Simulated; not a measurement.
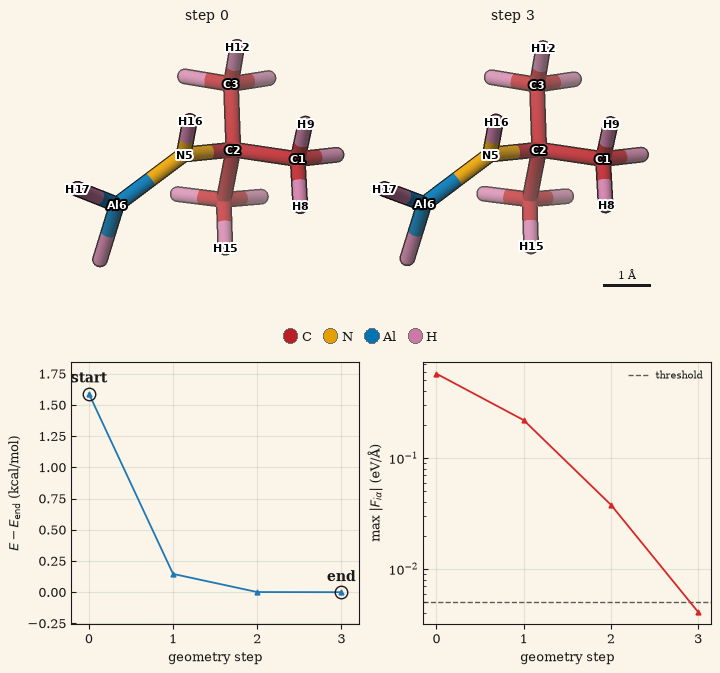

First and last geometry of a relaxation of C₄H₁₂AlN, with the history of the run. A stick model, seen from a free direction.

The start comes from PBE-D4/def2-SVP.

Theory: RKS PBE0-D4/def2-TZVP.

The input:
```yaml
crystal:
  periodic: [false, false, false]
  atoms:
    - {symbol: C, position_ang: [-0.266092, -1.734480, 0.195271]}
    - {symbol: C, position_ang: [0.200242, -0.288207, -0.075639]}
    - {symbol: C, position_ang: [1.742592, -0.245710, -0.120421]}
    - {symbol: C, position_ang: [-0.364886, 0.189030, -1.420867]}
    - {symbol: N, position_ang: [-0.279729, 0.588469, 1.001988]}
    - {symbol: Al, position_ang: [-1.341229, 2.035200, 1.089933]}
    - {symbol: H, position_ang: [0.094331, -2.431432, -0.589226]}
    - {symbol: H, position_ang: [-1.373018, -1.784472, 0.227987]}
    - {symbol: H, position_ang: [0.120278, -2.096032, 1.171307]}
    - {symbol: H, position_ang: [2.095556, 0.786540, -0.317142]}
    - {symbol: H, position_ang: [2.144713, -0.911637, -0.911529]}
    - {symbol: H, position_ang: [2.173758, -0.574282, 0.848515]}
    - {symbol: H, position_ang: [-0.044234, 1.227147, -1.645484]}
    - {symbol: H, position_ang: [-0.011417, -0.462670, -2.244185]}
    - {symbol: H, position_ang: [-1.474163, 0.167336, -1.420788]}
    - {symbol: H, position_ang: [0.096618, 0.273895, 1.905784]}
    - {symbol: H, position_ang: [-1.535699, 2.608908, 2.569542]}
    - {symbol: H, position_ang: [-2.015021, 2.663596, -0.213246]}
basis:
  gaussian: {orbitals: def2-TZVP}
hamiltonian: {xc: pbe0, dispersion: d4}
relax: {f_tol: 0.005, max_steps: 150}
```

Run as
```bash
dft run in.yaml --threads 4 --pin off --events-out ev --progress --plain --max-ram 11315MiB
```

Read the history and describe the run.

It converged. Over 3 geometry steps the energy falls by 1.59 kcal/mol. The largest force component goes from 0.58 to 0.0041 eV/Å. The largest moves after the best rigid fit, 0.037 Å, are those of H17 and H18. By element the largest moves are H 0.037 Å, Al 0.033 Å, C 0.018 Å, N 0.008 Å. Near-neighbour distances that change, for instance: N5–Al6 1.797 → 1.771 Å, C1–H7 1.110 → 1.093 Å, N5–H16 1.028 → 1.013 Å, C1–C2 1.544 → 1.529 Å.

The PBE0-D4/def2-TZVP relaxation behind this (18 atoms in its input) took 35 s (wall time) on 4 threads of Arm Neoverse V1. The host was shared, so the time is rough. The program was a development build.
